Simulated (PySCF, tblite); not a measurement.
# C₂H₇P: protonation, part 2 of 2

tblite 0.8.0 and PySCF 2.14.0. Atoms count from 0.

### 9 Relaxing the molecule at PBE0-D3(BJ)/def2-SVP

This step treats C₂H₈P+, `C[PH2+]C`.

What the job is given:

```
{"job": {"xc": "PBE0", "basis": "def2-SVP", "d3": "d3bj", "grid": 1, "kind": "geom"}, "charge": 1, "multiplicity": 1}
C      1.466616     0.213237    -0.070529
P      0.169288    -0.483040     0.964704
C     -1.468201     0.139256     0.550307
H      2.433616    -0.219670     0.189802
H      1.513861     1.295096     0.068736
H      1.255763     0.002556    -1.120836
H      0.180320    -1.854283     0.856168
H     -2.225634    -0.335946     1.175762
H     -1.689875    -0.073684    -0.497529
H     -1.506628     1.219389     0.706036
H      0.443435    -0.218745     2.286652
```

Output:

```text
step   0  E = -421.73726583  max force = 0.017415
step   1  E = -421.73870453  max force = 0.003006
step   2  E = -421.73874434  max force = 0.000239
step   3  E = -421.73874629  max force = 0.000066
optimisation converged
```

It took 6.5 s on 1 thread of Arm Neoverse V2, shared host.

Along the way:

```tsv
step	energy from step 0 (eV)	largest force component (eV/Å)
0	0.0000	0.8955
1	-0.0391	0.1546
2	-0.0402	0.0123
3	-0.0403	0.0034
```

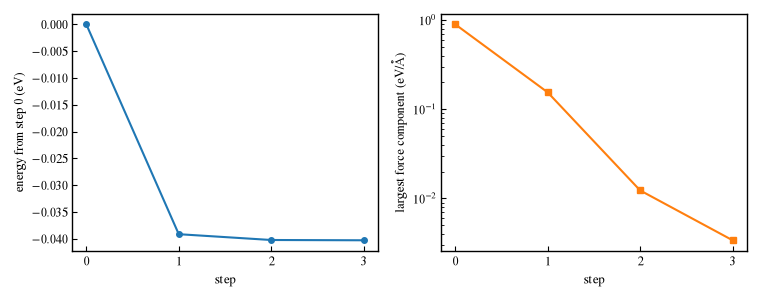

Energy and largest force along the relaxation.

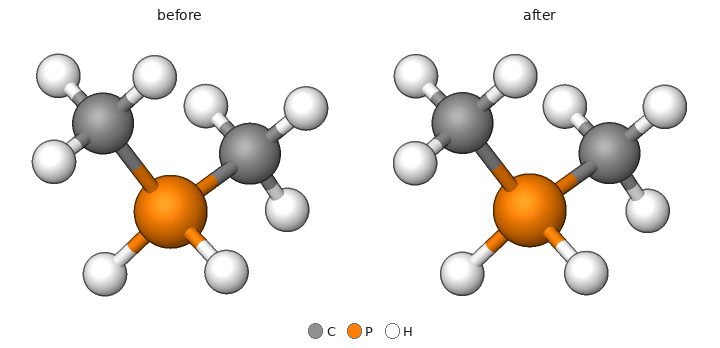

The geometry before (left) and after (right).

Distances of close pairs at the start and the end, largest changes first:

```tsv
bond	before (Å)	after (Å)	change (Å)
P1–H6	1.376	1.410	+0.034
P1–H10	1.376	1.410	+0.034
C0–H3	1.091	1.100	+0.009
C2–H7	1.091	1.100	+0.009
C0–H5	1.092	1.100	+0.008
C0–H4	1.092	1.100	+0.008
C2–H9	1.092	1.100	+0.008
C2–H8	1.092	1.100	+0.008
```

The next job starts from the end point, and lists it.

```tsv
at the end point	value
point group (found at 0.08 Å tolerance)	C2v
rotational constants (GHz, main isotopes)	18.176, 6.265, 5.215
```

### 10 Harmonic vibrations (C2H8P+): PBE0-D3(BJ)/def2-SVP

What the job is given:

```
{"job": {"xc": "PBE0", "basis": "def2-SVP", "d3": "d3bj", "grid": 2, "kind": "hessian"}, "charge": 1, "multiplicity": 1}
C      1.467040     0.219278    -0.074862
P      0.165934    -0.476595     0.946315
C     -1.469975     0.144811     0.549582
H      2.435702    -0.211629     0.218599
H      1.495094     1.310520     0.062348
H      1.267054    -0.014616    -1.131118
H      0.176183    -1.881222     0.827463
H     -2.213245    -0.328006     1.208456
H     -1.706612    -0.091749    -0.498471
H     -1.492110     1.235033     0.695682
H      0.448162    -0.222930     2.303971
```

Output:

```text
coarse grid: 8760 points
cycle   1  E = -421.6643200824  dE =  2.981e-01  |g| = 3.059e-01  |ddm| = 2.920e+00
cycle   2  E = -421.6659165145  dE = -1.596e-03  |g| = 2.974e-01  |ddm| = 6.667e-01
cycle   3  E = -421.6903652819  dE = -2.445e-02  |g| = 2.116e-02  |ddm| = 3.281e-01
cycle   4  E = -421.6904545470  dE = -8.927e-05  |g| = 1.066e-02  |ddm| = 2.763e-02
cycle   5  E = -421.6904867401  dE = -3.219e-05  |g| = 3.476e-04  |ddm| = 1.110e-02
cycle   6  E = -421.6904867810  dE = -4.090e-08  |g| = 9.442e-05  |ddm| = 6.136e-04
final grid: 77320 points
cycle   7  E = -421.7387629819  dE = -1.370e-05  |g| = 6.226e-03  |ddm| = 2.021e-02
cycle   8  E = -421.7387609805  dE =  2.001e-06  |g| = 6.806e-03  |ddm| = 1.116e-02
cycle   9  E = -421.7387729985  dE = -1.202e-05  |g| = 1.994e-04  |ddm| = 6.015e-03
cycle  10  E = -421.7387730114  dE = -1.295e-08  |g| = 4.438e-05  |ddm| = 3.120e-04
cycle  11  E = -421.7387730119  dE = -5.314e-10  |g| = 1.310e-05  |ddm| = 6.025e-05
cycle  12  E = -421.7387730120  dE = -5.821e-11  |g| = 1.942e-06  |ddm| = 1.899e-05
converged SCF energy = -421.7387730120

mode    cm-1
  1     182.9
  2     206.7
  3     240.3
  4     525.0
  5     691.3
  6     711.1
  7     744.9
  8     806.8
  9     970.3
 10     978.5
 11    1016.5
 12    1029.2
 13    1094.8
 14    1311.4
 15    1325.2
 16    1412.3
 17    1413.7
 18    1424.7
 19    1428.4
 20    2526.9
 21    2546.7
 22    3071.8
 23    3071.9
 24    3194.5
 25    3195.1
 26    3195.7
 27    3195.7
ZPE 248.300  H(298)-E 264.685  G(298)-E 178.357 kJ/mol  S 289.55 J/(mol K)
```

Wall time 70 s (1 thread of Arm Neoverse V2, shared host); peak memory 1.3 GiB.

Zero-point energy 248.30 kJ/mol (xTB gave 237.99).

### 11 Single point (C₂H₈P+): wB97X-D3(BJ)/def2-TZVP

Geometry: PBE0-D3(BJ)/def2-SVP.

The job, as its differences from that of step 10:

```diff
@@ -1,2 +1,2 @@
-{"job": {"xc": "PBE0", "basis": "def2-SVP", "d3": "d3bj", "grid": 2, "kind": "hessian"}, "charge": 1, "multiplicity": 1}
+{"job": {"kind": "sp", "xc": "wB97X", "basis": "def2-TZVP", "d3": "d3bj", "grid": 2}, "charge": 1, "multiplicity": 1}
 C      1.467040     0.219278    -0.074862
```

Output:

```text
coarse grid: 8760 points
cycle   1  E = -422.2235523540  dE =  4.270e-01  |g| = 3.233e-01  |ddm| = 2.132e+00
cycle   2  E = -422.2523092675  dE = -2.876e-02  |g| = 1.697e-01  |ddm| = 4.187e-01
cycle   3  E = -422.2584190052  dE = -6.110e-03  |g| = 2.586e-02  |ddm| = 1.424e-01
cycle   4  E = -422.2585989244  dE = -1.799e-04  |g| = 5.383e-03  |ddm| = 3.516e-02
cycle   5  E = -422.2586091047  dE = -1.018e-05  |g| = 1.763e-03  |ddm| = 6.457e-03
cycle   6  E = -422.2586101055  dE = -1.001e-06  |g| = 5.348e-04  |ddm| = 1.925e-03
final grid: 77320 points
cycle   7  E = -422.2526657791  dE = -2.583e-05  |g| = 2.242e-03  |ddm| = 2.199e-02
cycle   8  E = -422.2526665549  dE = -7.758e-07  |g| = 1.442e-03  |ddm| = 2.303e-03
cycle   9  E = -422.2526669746  dE = -4.197e-07  |g| = 1.276e-04  |ddm| = 9.315e-04
cycle  10  E = -422.2526669820  dE = -7.408e-09  |g| = 3.461e-05  |ddm| = 1.882e-04
converged SCF energy = -422.2526669820
```

It took 3.3 s on 1 thread of Arm Neoverse V2, shared host; peak memory 0.58 GiB.

### 12 Protonation: wB97X-D3(BJ)/def2-TZVP

This step combines the energies above: geometries from PBE0-D3(BJ)/def2-SVP, zero-point and thermal terms from PBE0-D3(BJ)/def2-SVP.

What the job is given:

```
{"job": {"kind": "pa", "geom": {"xc": "PBE0", "basis": "def2-SVP", "d3": "d3bj", "grid": 1}, "hess": 1, "level": {"xc": "wB97X", "basis": "def2-TZVP", "d3": "d3bj"}}, "charge": 0, "multiplicity": 1}
C      1.380237     0.206434    -0.068172
P      0.210781    -0.429103     1.222814
C     -1.401194     0.141158     0.505297
H      2.382321    -0.212209     0.108456
H      1.457722     1.300214     0.029686
H      1.068862    -0.034051    -1.096242
H      0.144752    -1.776814     0.748322
H     -2.231410    -0.321867     1.059388
H     -1.510809    -0.093882    -0.564483
H     -1.483746     1.230988     0.637072
```

Output (the driver's rows laid out field by field):

```text
protonation site by site, wB97X-D3(BJ)/def2-TZVP // PBE0-D3(BJ)/def2-SVP

row 1
  formula                 C2H8P
  charge                  1
  multiplicity            1
  smiles                  C[PH2+]C
  kept                    yes
  pieces                  1
  point_group             C2v
  atom                    1
  element                 P
  electronic              953.38
  enthalpy                931.05
  free_energy             897.62
  share_gas               1.0
```

Run time: 2.4 min. Hardware: 1 thread of Arm Neoverse V2, shared host; peak memory 0.58 GiB.

Energy given off on adding a proton (kJ/mol, gas phase, 298 K for the thermal columns):

```tsv
site	product	electronic	enthalpy	free energy
P1	C[PH2+]C	953.4	931.0	897.6
```

### 13 Results

This closing draws on all 2 parts.

```
                                          quantity                  value
         strongest single infrared mode (GFN2-xTB)  2242 cm⁻¹, 229 km/mol
                      zero-point energy (GFN2-xTB)          51.6 kcal/mol
                                       point group                     Cs
              rotational constants (main isotopes)  15.98, 6.95, 5.37 GHz
             surface potential, least and greatest     -1.22 V and 0.79 V
proton affinity (−ΔH), P1 (wB97X-D3(BJ)/def2-TZVP)           931.0 kJ/mol
```

**Reading.** No mode is imaginary among the 24: a minimum at this level. The strongest single mode, at 2242 cm⁻¹, moves mainly H6. GFN2-xTB is a fitted tight-binding method: band positions and strengths are rough. Its intensities can rank the bands wrongly. Over 3 steps the energy fell by 0.036 eV; of the close pairs, P1–H6 changed most, 1.403 to 1.430 Å (PBE0/def2-SVP). The proton affinity (−ΔH) at P1 is 931.0 kJ/mol at wB97X-D3(BJ)/def2-TZVP; zero-point and thermal terms move it by -22.4 kJ/mol from the electronic value.
